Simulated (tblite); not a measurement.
Run report: C₄H₄ClGe, frequency calculation

System: C₄H₄ClGe, multiplicity 2, SMILES [Cl][GeH]1[C]=CC=[CH]1.
Method: GFN1-xTB, R-SCC (tblite 0.8.0).

The geometry was optimised with GFN1-xTB.

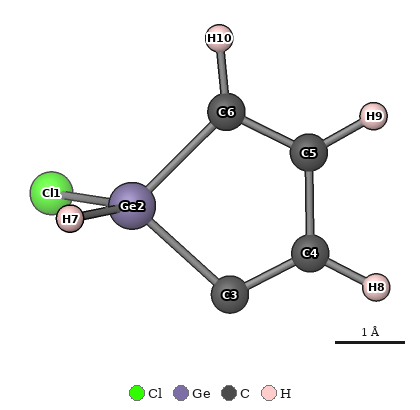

The input geometry (ball-and-stick view, seen on its broad side; atoms are numbered from 1 in the order of the input). Sticks mark near contacts. Bond lengths as drawn: Cl–Ge 2.13 Å, C–C 1.32 to 1.48 Å, C–Ge 1.93 to 1.95 Å, C–H 1.08 to 1.09 Å and Ge–H 1.48 Å.

Input file (xtb_job.py):
```python
# GFN1-xTB harmonic vibrations with ASE
import json
import numpy as np
from ase.io import read
from tblite.ase import TBLite
from ase.units import Debye
from ase.vibrations import Infrared
from ase.thermochemistry import IdealGasThermo

atoms = read("start.xyz")
start = atoms.get_positions()

atoms.calc = TBLite(
    method="GFN1-xTB",
    charge=0,
    multiplicity=2,
    accuracy=0.1,
    verbosity=0,
)
print(f"E: {atoms.get_potential_energy():.6f} eV")
print(f"Dipole: {np.linalg.norm(atoms.get_dipole_moment()) / Debye:.4f} D")
for a, q in zip(atoms, atoms.get_charges()):
    print(f"{a.symbol}{a.index + 1} {q:+.4f}")
vib = Infrared(atoms, delta=0.005, nfree=2)
vib.run()
vib.summary()
nvib = 3 * len(atoms) - 6
keep = np.sort(np.argsort(np.abs(vib.get_energies()))[-nvib:])  # drop translations and rotations, keep imaginary modes
hnu = vib.get_energies()[keep]
thermo = IdealGasThermo(vib_energies=hnu, potentialenergy=atoms.get_potential_energy(), atoms=atoms, geometry="nonlinear",
                        symmetrynumber=1, spin=0.5, ignore_imag_modes=True)
G = thermo.get_gibbs_energy(temperature=500.0, pressure=100000.0)
H, S = thermo.get_enthalpy(500.0, verbose=False), thermo.get_entropy(500.0, 100000.0, verbose=False)
json.dump(dict(energy=atoms.get_potential_energy(), forces=atoms.get_forces().tolist(), dipole=atoms.get_dipole_moment().tolist(), charges=atoms.get_charges().tolist(),
               symbols=atoms.get_chemical_symbols(), start=start.tolist(), final=atoms.positions.tolist(), hnu=[[e.real, e.imag] for e in hnu], G=G, H=H, S=S, zpe=thermo.get_ZPE_correction(), intensities=vib.intensities[keep].tolist()), open("results.json", "w"))
```

File start.xyz:
```
10

Cl     3.137246     0.001682    -0.093142
Ge     1.202859     0.464321     0.670662
C      0.095093     1.467840    -0.557222
C     -0.971758     0.758806    -0.892138
C     -1.051096    -0.613716    -0.349399
C     -0.060398    -1.007080     0.468039
H      1.358962     1.062962     2.012001
H     -1.774372     1.099493    -1.536973
H     -1.893096    -1.238787    -0.633071
H     -0.043440    -1.995520     0.911243
```

Hardware: 1 thread of AMD EPYC (Zen 5), 192 GiB of memory available, shared host.

Run as:
```bash
python xtb_job.py
```

The program's output:
```
E: -446.903903 eV
Dipole: 2.9360 D
Cl1 -0.1059
Ge2 +0.2677
C3 -0.1199
C4 -0.0111
C5 +0.0091
C6 -0.1154
H7 -0.0348
H8 +0.0388
H9 +0.0299
H10 +0.0416
-------------------------------------
 Mode    Frequency        Intensity
  #    meV     cm^-1   (D/Å)^2 amu^-1
-------------------------------------
  0    0.4i      3.6i     0.0352
  1    0.4i      2.9i     0.0040
  2    0.2i      2.0i     0.0290
  3    0.0i      0.0i     0.0000
  4    0.0       0.0      0.0000
  5    0.0       0.1      0.0000
  6   10.0      80.4      0.0277
  7   15.7     126.9      0.0739
  8   36.4     293.4      0.6752
  9   44.2     356.4      0.2314
 10   45.8     369.1      0.7357
 11   50.6     407.9      3.0692
 12   63.1     508.6      0.8451
 13   73.0     588.5      0.6275
 14   81.6     658.4      1.4941
 15   85.5     689.6      0.2042
 16   87.0     702.1      3.4406
 17   91.6     738.8      2.1405
 18  102.5     826.4      0.1007
 19  111.7     900.8      0.0035
 20  118.1     952.7      0.0975
 21  130.6    1053.1      0.0244
 22  142.7    1150.6      0.1291
 23  153.8    1240.5      0.2181
 24  190.2    1534.0      0.0529
 25  200.2    1614.8      0.2638
 26  278.1    2242.9      7.2262
 27  379.7    3062.7      0.4858
 28  381.6    3077.5      0.6574
 29  382.4    3084.1      1.0457
-------------------------------------
Zero-point energy: 1.628 eV
Static dipole moment: 2.936 D
Maximum force on atom in `equilibrium`: 0.0030 eV/Å

Enthalpy components at T = 500.00 K:
===============================
Enthalpy components at T = 500.00 K:
===============================
E_pot               -446.904 eV
E_ZPE                  1.628 eV
Cv_trans (0->T)        0.065 eV
Cv_rot (0->T)          0.065 eV
Cv_vib (0->T)          0.311 eV
-------------------------------
U                   -444.836 eV
===============================
(C_v -> C_p)           0.043 eV
-------------------------------
H                   -444.792 eV
===============================

Entropy components at T = 500.00 K and P = 100000.0 Pa:
=================================================
{"":15s}{"S":13s}     {"T*S:13s}
S_trans (1 bar)    0.0018957 eV/K        0.948 eV
S_rot              0.0012801 eV/K        0.640 eV
S_elec             0.0000597 eV/K        0.030 eV
S_vib              0.0011385 eV/K        0.569 eV
S (1 bar -> P)    -0.0000000 eV/K       -0.000 eV
-------------------------------------------------
S                  0.0043740 eV/K        2.187 eV
=================================================

Free energy components at T = 500.00 K and P = 100000.0 Pa:
=======================
    H       -444.792 eV
 -T*S         -2.187 eV
-----------------------
    G       -446.979 eV
=======================
```

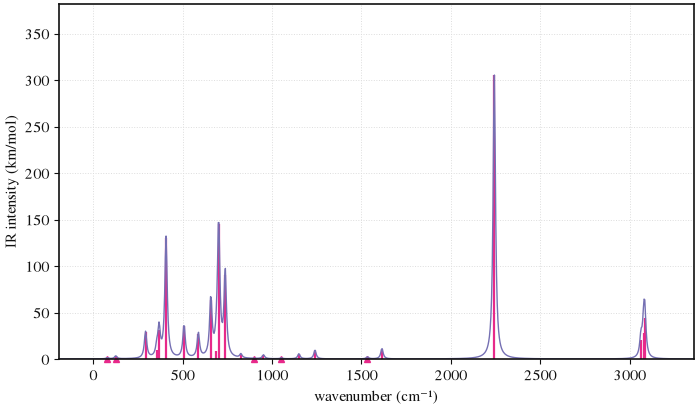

Harmonic infrared spectrum, unscaled: sticks (degenerate modes added up, dark ones marked on the axis) with a Lorentzian envelope of 16 cm⁻¹ full width, scaled to the tallest stick. 24 modes from 80 to 3084 cm⁻¹, none imaginary. The strongest line is at 2243 cm⁻¹ (305 km/mol).

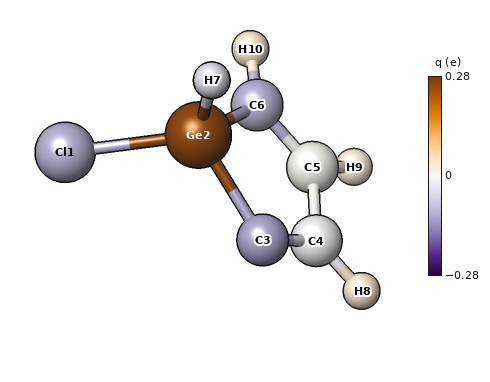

Mulliken charges, as the colour of each atom (ball-and-stick view, seen at a tilt; atoms are numbered from 1 in the order of the input). By element: Cl −0.11, Ge +0.27, C −0.12 to +0.01 and H −0.03 to +0.04 e.

Summary:

```csv
quantity,value
outcome,converged
total energy,−16.423416 hartree
largest force,0.003 eV/Å
zero-point energy,0.059825 hartree
dipole moment,2.94 D
"wavenumbers, lowest and highest",80 and 3084 cm⁻¹
wall time,1.3 s
peak memory,0.12 GiB
```
